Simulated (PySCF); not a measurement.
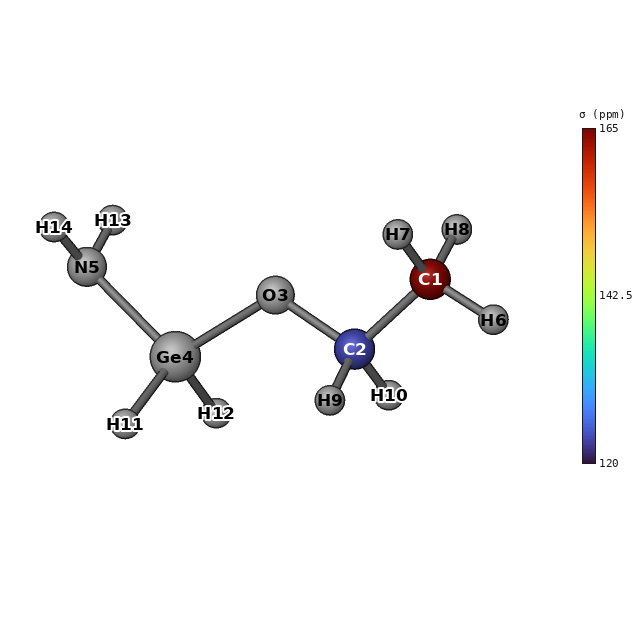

Atoms are coloured by their isotropic NMR shieldings (C only, the others grey). The geometry was computed by an optimisation with PBE0-D3(BJ)/def2-SVP. No frequency run is at hand to confirm it as a minimum. Method: GIAO PBE0/pcSseg-1 NMR shielding, non-relativistic, IEF-PCM acetonitrile (PySCF 2.14.0).

Give the isotropic NMR shieldings of the C atoms atom by atom.

```tsv
atom	σ (ppm)
C1	164.5
C2	123.3
```

Run time: the PBE0/pcSseg-1 NMR shielding run behind this (14 atoms in its input) needed 20 s on one thread (processor not recorded).
